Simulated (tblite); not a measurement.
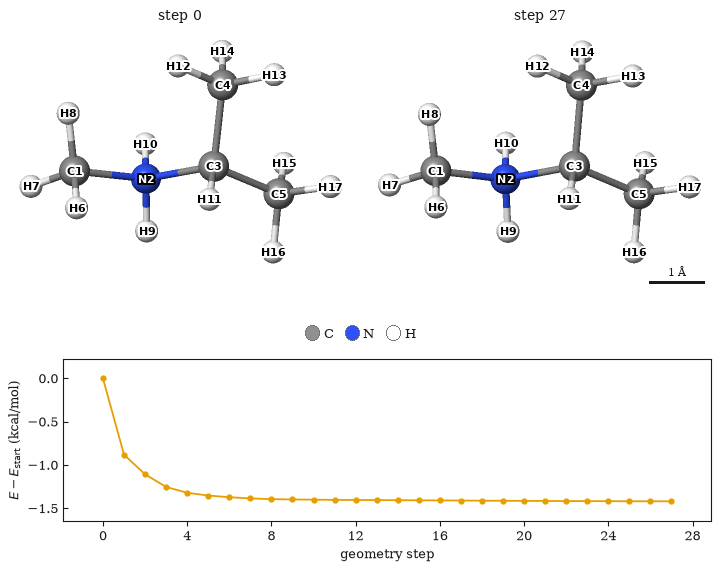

First and last geometry of a relaxation of C$_{4}$H$_{12}$N (charge +1), with the history of the run. The picture is a ball-and-stick view, seen at a tilt.

Theory: tblite 0.8.0, GFN2-xTB geometry optimisation, gas phase. 

### Read the history and describe the run.

It converged. After 27 geometry steps the energy has fallen by 1.42 kcal/mol. The atom that moves furthest after the best rigid fit is H7 (0.052 Å). Largest moves by element: H 0.052 Å, C 0.031 Å, N 0.024 Å. Near-neighbour distances that change, for instance: N2–C3 1.484 → 1.509 Å, C1–N2 1.500 → 1.476 Å, N2–H10 1.042 → 1.028 Å, C3–C4 1.531 → 1.518 Å. Bond angles that change, for instance: H6–C1–H8 111.9° → 109.0°, H9–N2–H10 104.5° → 107.2°, N2–C1–H7 107.6° → 110.2°.

| step | E − E(0), kcal/mol |
| --- | --- |
| 0 | 0.00 |
| 1 | -0.88 |
| 2 | -1.11 |
| 3 | -1.25 |
| 4 | -1.32 |
| 5 | -1.35 |
| 6 | -1.37 |
| 7 | -1.39 |
| 8 | -1.39 |
| 9 | -1.40 |
| 10 | -1.40 |
| 11 | -1.40 |
| 12 | -1.40 |
| 13 | -1.40 |
| 14 | -1.41 |
| 15 | -1.41 |
| 16 | -1.41 |
| 17 | -1.41 |
| 18 | -1.41 |
| 19 | -1.41 |
| 20 | -1.41 |
| 21 | -1.41 |
| 22 | -1.42 |
| 23 | -1.42 |
| 24 | -1.42 |
| 25 | -1.42 |
| 26 | -1.42 |
| 27 | -1.42 |

The GFN2-xTB geometry optimisation behind this (17 atoms in its input) took 0.08 s on one thread of Arm Neoverse V2, with a peak memory of 0.18 GiB. The host was shared, so the time is rough.
